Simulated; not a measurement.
**Single-point calculation, with input and output: NaIO3**

NaIO3 (5 atoms in the cell), computed with DFT, PBE, plane waves, PAW, no spin polarisation.

The structure is a generated one, with these elements put on the sites of a known structure type; it need not be a known phase. Figures and captions count atoms from 1; the log counts them from 0 in places.

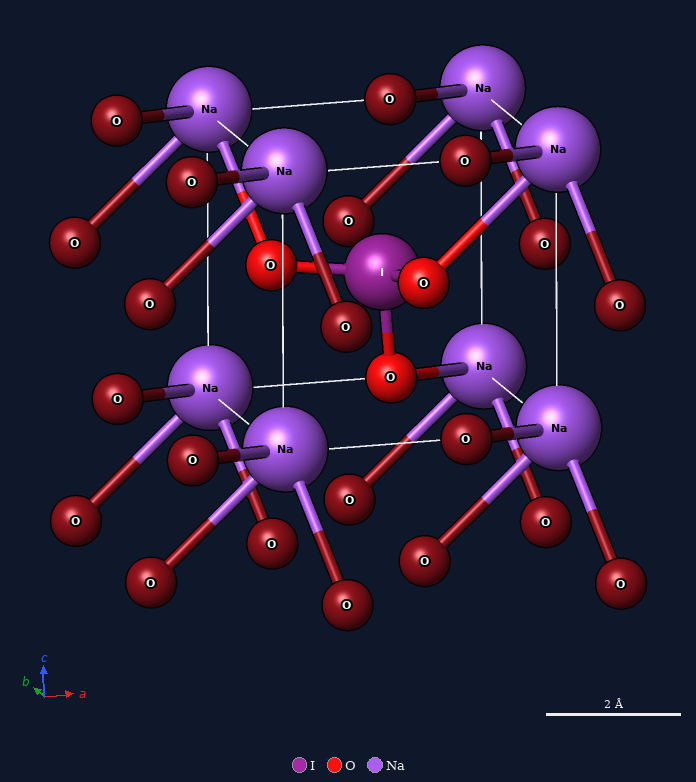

**Figure 1.** The structure as given in the input (ball-and-stick view of the cell of the calculation, seen slightly off an axis; neighbours outside the cell are drawn fainter).

Summary:

| quantity | value |
| --- | --- |
| outcome | converged |
| space group (tolerance 0.01 Å) | R3m (160) |
| electrons treated | 44 |
| free energy | −10696.4797 eV |
| Fermi energy | 8.178 eV |
| pressure | 29.25 GPa |
| largest force (length of the vector) | 10.357 eV/Å |
| hardware | 1 thread of an Arm (aarch64) CPU, shared host |
| wall time | 4.1 s |
| peak memory | 0.32 GiB |

Notes:

Settings chosen away from the usual ones: scf.eigensolver.kind set to davidson. Warnings of the run: the structure was made exactly symmetric. The cell is under a pressure of 29 GPa at this level, so it is not at its equilibrium volume.

Input:
```yaml
crystal:
  lattice:
    - [2.985747, 1.723817, 2.488028]
    - [-2.985747, 1.723817, 2.488028]
    - [0.0, -3.447643, 2.488028]
  atoms:
    - { symbol: I, position: [0.5, 0.5, 0.5] }
    - { symbol: O, position: [0.5442, 0.1072, 0.5442] }
    - { symbol: O, position: [0.5442, 0.5442, 0.1072] }
    - { symbol: O, position: [0.1072, 0.5442, 0.5442] }
    - { symbol: Na, position: [0.0093, 0.0093, 0.0093] }
  symmetry: { tolerance: 0.0003 }
kpoints:
  mp_grid: { grid: [4, 4, 4], shift: [0, 0, 0] }
magnetization:
  spin_polarized: false
scf:
  occupations: { method: fermi_dirac }
  eigensolver: { kind: davidson }
hamiltonian:
  pseudopotentials: { kind: paw }
  xc: pbe
basis:
  ecutwfc: 420
output:
  forces: true
  stress: true
  eigenvalues: true
  write_density: true
  write_potential: true
  elf: true
  volumetric_format: npy
```

Launched with:
```bash
dft run input.yaml --threads 1 --pin off --max-ram 2560MiB --backend cpu --events-out ev --progress --plain --runs-dir out
```

The program's output:
```
Warning: crystal.lattice misses the space group found at crystal.symmetry.tolerance 3.0e-4 in a digit that the deck types, which is why this is a warning: making the lattice exact moves one of its numbers by a whole unit of that number's last typed decimal, or more. The operation that it misses by the most changes a squared length by the fraction 2.79e-6. The run uses the lattice that is a stretch of the typed one, with no rotation, onto the one that keeps every operation to a double's rounding (on a very oblique basis the stretch itself rounds by more); the deck's lattice vector that moved farthest moved by 3.07e-6 Å. To run the lattice as typed, set crystal.symmetry.tolerance under 2.78e-6, the least fraction by which an operation that the lattice misses changes a squared length (the same key also sets how far an atom may lie from its image, so lowering it can lose operations that the atoms keep only within it), or set crystal.symmetry.detect: false (a key that needs symmetry detection or time reversal refuses this as the deck is read). crystal.lattice made exact, in Å and degrees: [[2.9857454115521134, 1.7238194170905903, 2.4880290392710362], [-2.9857454115521134, 1.7238194170905903, 2.4880290392710362], [0.0, -3.447643334182378, 2.4880259214619964]]. Pasted over the deck's crystal.lattice, beside positions in fractional coordinates, it runs the same cell (given as lengths and angles, that cell in the form's own orientation, a rigid turn of the misfit's size from the one run here, for which a checkpoint.post_process_only pass over this run's state can be refused: where this run relaxes nothing, give such a pass this deck's own crystal.lattice, as typed; behind a relaxation, as crystal.lattice, the state's own cell, identity.cell in its checkpoint.json), and a matrix so pasted ends this notice, except on a very skew basis of the lattice, where the rounding of the pasted numbers themselves can read as a misfit: the cell is then moved again, and that move is told again. The lattice as run is in this notice's lattice.as_run_ang field (Run.prep()["deck_notices"] in Python, the deck_notice line of an events file, deck_notices of dft run --dry-run=json, or deck_notices in record.json in the deck's checkpoint.write directory).
Engine: dft, aarch64-unknown-linux-gnu
Pseudopotentials: kind: paw
Pseudopotential: I, paw, valence charge 17, recommended cutoff 420 eV (normal), I.paw
Pseudopotential: O, paw, valence charge 6, recommended cutoff 420 eV (normal), O.paw
Pseudopotential: Na, paw, valence charge 9, recommended cutoff 420 eV (normal), Na.paw
Functional definition: PBE
  parameter kappa = 0.804
  parameter beta = 0.06672455060314922
  exchange = pbe_x(kappa = kappa, mu = beta*pi^2/3)
  correlation = pbe_c(beta = beta)
Crystal: 5 atoms, lattice volume = 76.834 Å³
Basis set: ecut = 420 eV, 1479 PW (Γ), exchange–correlation on 60×60×60 points (8 copies of the dense FFT grid, shifted against one another)
Bands: 27, of which v1, the nominal top of the filled ones, is band 22 counted from 1 (21 counted from 0)
Symmetry: 6 space group operations
Space group: R3m (ITA 160), of the structure as read, at distance tolerance 1.3e-3 Å
k-points: 13 of 64 (time reversal used)
Non-local potential: I, projectors of the file, l = 0: 2, l = 1: 2, l = 2: 2, l = 3: 2
Non-local potential: O, projectors of the file, l = 0: 2, l = 1: 2, l = 2: 1
Non-local potential: Na, projectors of the file, l = 0: 3, l = 1: 2, l = 2: 1
PAW form: soft (Blöchl's): semilocal exchange-correlation on the pseudo side does not see the compensation charge
PAW one-centre angular grid: I, 590 points (default); XC on 64 Gauss nodes
PAW one-centre angular grid: O, 110 points (default); XC on 64 Gauss nodes
PAW one-centre angular grid: Na, 110 points (default); XC on 64 Gauss nodes
Initial density: superposition of atomic densities (neutral atoms: chi_scale 0, normalization atom), corrected by the library's trained network
Initial wavefunctions: pseudopotential atomic-orbital guess
Functional: x = pbe(κ = 0.804, μ = 0.2195149727645171), c = pbe(β = 0.06672455060314922)
SCF iter   1: F=—  HF=-10696.475954 eV  |F-HF|=—  |Δ(HF+E_count)|=         —  Δρ=3.52e-3  dr2=4.75e-3  ethr=1.77e-3  ⟨swp⟩=12.5  Hψ=1680  notcnv=1
preconditioner: auto → Resta (q_TF=auto, 2.486 Å⁻¹)  ε∞=2.9  [insulator: Δε(μ)=2.995 eV  Ē_g=17.426 eV  σ=0.100 eV  W_gap=1.00  n_scr=18 (ndim 8)  ℏωp=24.0 eV  f_vac=0.172  D(μ)=0.00/eV (n_scr^D=0)  ε∞_Penn≈2.9]
SCF iter   2: F=—  HF=-10696.478748 eV  |F-HF|=—  |Δ(HF+E_count)|=   2.79e-3  Δρ=1.88e-3  dr2=1.21e-3  ethr=1.08e-5  ⟨swp⟩=3.5  Hψ=868  notcnv=0  defer=4
SCF iter   3: F=—  HF=-10696.479597 eV  |F-HF|=—  |Δ(HF+E_count)|=   8.49e-4  Δρ=6.48e-4  dr2=2.96e-4  ethr=2.76e-6  ⟨swp⟩=3.2  Hψ=784  notcnv=0  defer=1
iter 4 solved again at ethr=3.64e-8 eV; its pass at ethr=6.72e-7 eV (dr2=1.60e-5 eV) is discarded
SCF iter   4: F=—  HF=-10696.479593 eV  |F-HF|=—  |Δ(HF+E_count)|=   4.36e-6  Δρ=1.50e-4  dr2=1.58e-5  ethr=3.64e-8  ⟨swp⟩=2.9  Hψ=1431  notcnv=0
SCF iter   5: F=—  HF=-10696.479652 eV  |F-HF|=—  |Δ(HF+E_count)|=   5.84e-5  Δρ=4.40e-5  dr2=1.14e-6  ethr=3.60e-8  ⟨swp⟩=3.0  Hψ=772  notcnv=0
SCF iter   6: F=-10696.479652 eV  HF=-10696.479652 eV  |F-HF|=8.73e-8  |Δ(HF+E_count)|=   2.92e-7  Δρ=1.23e-5  dr2=7.17e-8  ethr=2.59e-9  ⟨swp⟩=3.0  Hψ=855  notcnv=0
the search or the solves at the SCF's close seem to have found levels that the self-consistency loop had missed (the run counts 1). By its estimate they hold under 1e-12 electrons; where the run keeps them, the occupations were computed again with them
SCF 1 converged in 6 iterations: F = -10696.479652 eV  dr2 = 7.17e-8
  Residual-converged pass: ⟨swp⟩=7.0  Hψ=1765  notcnv=0  max |occ|·‖R‖ = 9.1e-9 eV (tolerance 1.0e-8 eV)  dr2=7.28e-8  dr2_onsite=1.01e-8  max |Δocc| = 1.0e-10
  greatest PAW one-centre occupation: 1.000 electrons in one spin orbital (limit 2), on the I atom at site 0 (counted from 0), in its partial waves of l = 2
```

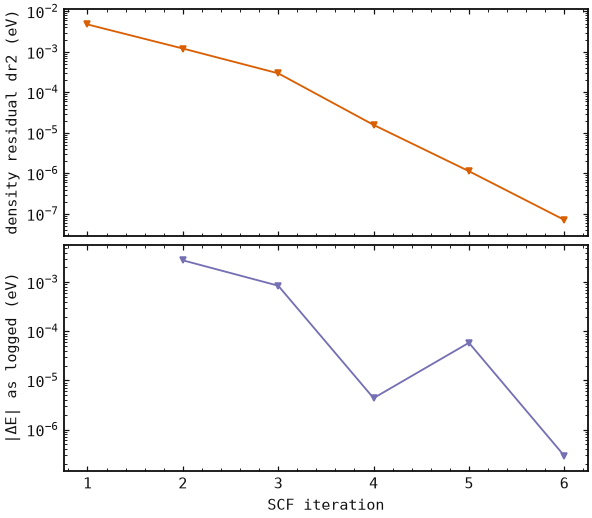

**Figure 2.** Convergence of the self-consistent field: density residual dr2 and size of the energy change against the SCF iteration. The residual falls at every step.

```
SCF converged after 6 iterations
Free energy (F): -10696.479652 eV
Harris-Foulkes:  -10696.479652 eV  (|F-HF|=8.73e-8)
Internal energy: -10696.479652 eV  (E = F + TS)
E sigma→0 (E₀):  -10696.479652 eV
Entropy (-TS):   -0.000000 eV (-0.000 meV/atom)
Fermi energy:    8.178494 eV
--- Per-component energies (eV) ---
  E_band       = -642.159781
  E_kinetic    = 853.873651
  E_local      = -4608.483555  (includes V_loc(G=0)·N_el)
  E_nonlocal   = 171.204853
  E_hartree    = 1986.997062
  E_xc         = -392.582750
  E_vxc        = -466.719740  (∫ρ·V_xc dr)
  E_paw        = -5556.468322  (= ΣΔE_a)
  E_vpaw       = -566.037698  (= ΣTr[D̂ρ^β])
  E_aug_tail   = 0.007138  (compensation charges beyond the density's cutoff)
  E_ewald      = -3151.027727
  E_smearing   = -0.000000  (= −TS)
  E_closure    = 0.000000  (closes the sum)
  Σ components = -10696.479652   (vs F -10696.479652, Δ=0.00e0)
--- Forces (eV/Å), atoms counted from 1 ---
  atom   1  I      0.00000000    -0.00000624    10.35667221
  atom   2  O      5.21885388    -3.01310467    -3.35106069
  atom   3  O      0.00000000     6.02621540    -3.35105524
  atom   4  O     -5.21885388    -3.01310467    -3.35106069
  atom   5  Na     0.00000000     0.00000018    -0.30388070
  max |Σ_I F_I| component: 3.85e-4 eV/Å
--- Stress (GPa, compression-positive) ---
       33.100919       0.000000      -0.000000
        0.000000      33.100919       0.000007
        0.000000       0.000007      21.535278
  P = ⅓ Tr σ = 29.2457 GPa (292.457 kbar)
--- Band table (eV; the first three rows and the last of 13) ---
  k-point 0: bands = ["-45.2382", "-40.7667", "-40.7667", "-40.5455", "-40.5455", "-40.4743", "-17.1452", "-17.1414", "-17.1414", "-16.1427", "-12.2303", "-12.2303", "-2.5060", "-0.9558", "-0.9558", "-0.5435", "3.5224", "3.5224", "3.7625", "3.7625", "3.9990", "4.0701", "9.6879", "14.6972", "14.6972", "15.0126", "15.6364"]
  k-point 1: bands = ["-45.2381", "-40.7667", "-40.7662", "-40.5456", "-40.5453", "-40.4744", "-17.1508", "-17.1434", "-17.1409", "-16.0425", "-12.4121", "-12.2253", "-3.1489", "-1.0935", "-0.8756", "0.7576", "3.2364", "3.2829", "3.6171", "3.8138", "4.0763", "4.4138", "10.3598", "13.3725", "14.3074", "14.5132", "14.9626"]
  k-point 2: bands = ["-45.2381", "-40.7667", "-40.7657", "-40.5457", "-40.5452", "-40.4744", "-17.1577", "-17.1434", "-17.1405", "-15.9337", "-12.6030", "-12.2203", "-3.5326", "-1.0150", "-0.7904", "1.3425", "3.0172", "3.3191", "3.5540", "3.8319", "4.0436", "4.9331", "11.4270", "12.2975", "12.8329", "14.0392", "14.8745"]
  k-point 12: bands = ["-45.2379", "-40.7652", "-40.7652", "-40.5453", "-40.5453", "-40.4747", "-17.1495", "-17.1445", "-17.1445", "-15.5731", "-12.6693", "-12.6693", "-5.7120", "0.8414", "1.3072", "1.3072", "2.4322", "2.4322", "4.3000", "4.3000", "4.7064", "6.6781", "9.9341", "9.9341", "11.5863", "11.8431", "15.4449"]
```

File rho_z.tsv:
```
# z_ang	rho[e/angstrom^3]
# format = dft-planar-average/11
# lattice	2.985745412	1.723819417	2.488029039
# lattice	-2.985745412	1.723819417	2.488029039
# lattice	0.000000000	-3.447643334	2.488025921
# sites	5
# site	53	0.000000000	-0.000002250	3.732042000
# site	8	1.304770745	-0.753311534	2.974685823
# site	8	0.000000000	1.506617688	2.974687185
# site	8	-1.304770745	-0.753311534	2.974685823
# site	11	0.000000000	-0.000000042	0.069415981
0.000000	8.026756e-1
0.141722	8.609457e-1
0.283443	7.934386e-1
0.425165	6.454015e-1
0.566887	4.890888e-1
0.708608	3.679602e-1
0.850330	2.786611e-1
0.992051	2.170296e-1
1.133773	1.893086e-1
1.275495	1.943501e-1
1.417216	2.391544e-1
1.558938	3.672942e-1
1.700660	6.208916e-1
1.842381	9.743894e-1
1.984103	1.328842e0
2.125824	1.552628e0
2.267546	1.564061e0
2.409268	1.372667e0
2.550989	1.051940e0
2.692711	7.113126e-1
2.834433	4.511609e-1
2.976154	2.875723e-1
3.117876	1.841963e-1
3.259597	1.204738e-1
3.401319	8.663129e-2
3.543041	7.782575e-2
3.684762	1.060829e-1
3.826484	2.102825e-1
3.968206	4.038540e-1
4.109927	6.298546e-1
```

File v_z.tsv:
```
# z_ang	v_es[eV]	v_tot[eV]
# format = dft-planar-average/11
# xc	pbe
# density_cutoff_ev	1680
# datasets	I=:simpson_from_first_knot:soft	O=:simpson_from_first_knot:soft	Na=:simpson_from_first_knot:soft
# lattice	2.985745412	1.723819417	2.488029039
# lattice	-2.985745412	1.723819417	2.488029039
# lattice	0.000000000	-3.447643334	2.488025921
# sites	5
# site	53	0.000000000	-0.000002250	3.732042000
# site	8	1.304770745	-0.753311534	2.974685823
# site	8	0.000000000	1.506617688	2.974687185
# site	8	-1.304770745	-0.753311534	2.974685823
# site	11	0.000000000	-0.000000042	0.069415981
0.000000	3.371670e0	-4.836468e0
0.141722	2.701219e0	-5.894891e0
0.283443	2.772479e0	-5.949888e0
0.425165	3.484053e0	-5.107667e0
0.566887	4.522137e0	-3.762771e0
0.708608	5.573718e0	-2.300387e0
0.850330	6.433640e0	-1.078211e0
0.992051	7.058196e0	-2.538901e-1
1.133773	7.134178e0	-2.196113e-1
1.275495	6.433516e0	-1.258281e0
1.417216	5.513873e0	-2.842748e0
1.558938	4.822377e0	-4.522712e0
1.700660	3.767802e0	-6.698089e0
1.842381	2.297481e0	-9.207115e0
1.984103	1.006567e0	-1.129124e1
2.125824	-1.139689e-1	-1.289753e1
2.267546	-8.391151e-1	-1.379580e1
2.409268	-8.646178e-1	-1.365563e1
2.550989	-6.611322e-3	-1.228919e1
2.692711	1.626392e0	-9.826302e0
2.834433	3.879040e0	-6.488629e0
2.976154	6.275371e0	-2.883308e0
3.117876	7.779417e0	-2.794262e-1
3.259597	8.519352e0	1.383258e0
3.401319	8.833621e0	2.396613e0
3.543041	8.765264e0	2.632805e0
3.684762	8.338986e0	2.196453e0
3.826484	7.447197e0	9.385871e-1
3.968206	6.245275e0	-8.146654e-1
4.109927	4.738862e0	-2.889159e0
```

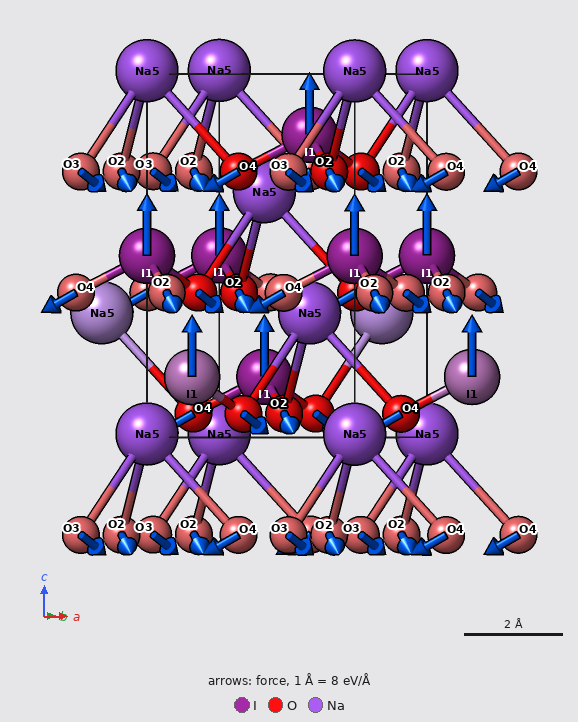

**Figure 3.** Forces on the atoms as blue arrows (ball-and-stick view of the cell 3 times as large as that of the calculation, set on its symmetry axes, seen at an oblique angle; neighbours outside the cell are drawn fainter; atoms are numbered from 1 in the order of the input); the smallest are left out. The largest act on I1 (10.36 eV/Å); all 3 O atoms (6.90 eV/Å). The geometry is not a stationary point of this energy.

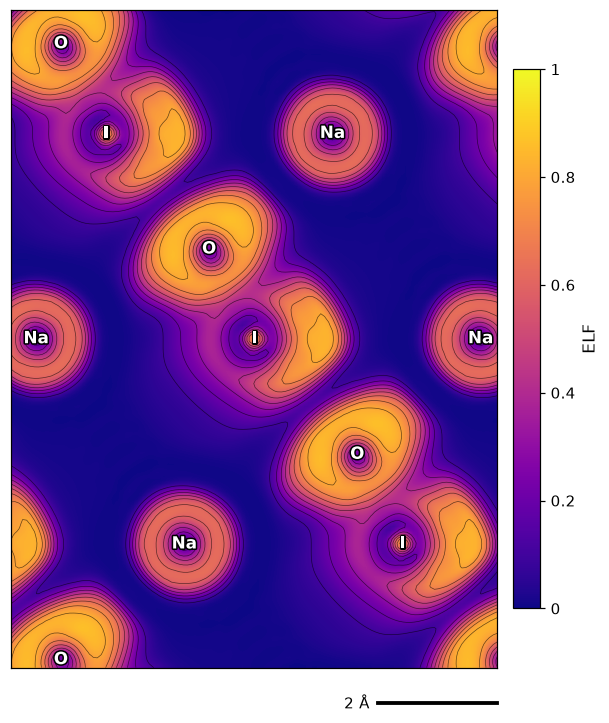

**Figure 4.** ELF on the (110) plane of the conventional cell. The section cuts through I, O and Na sites. I–O (1.69 Å): the ELF peaks at about 0.75 between the atoms. Na–O (2.84 Å): the ELF is about 0.10 at the midpoint, which marks ionic bonding with no shared pair. The strong features right at Na lie inside the PAW spheres (semicore, d or f shells) and say nothing about bonding. The fields are those of the smooth PAW valence density.
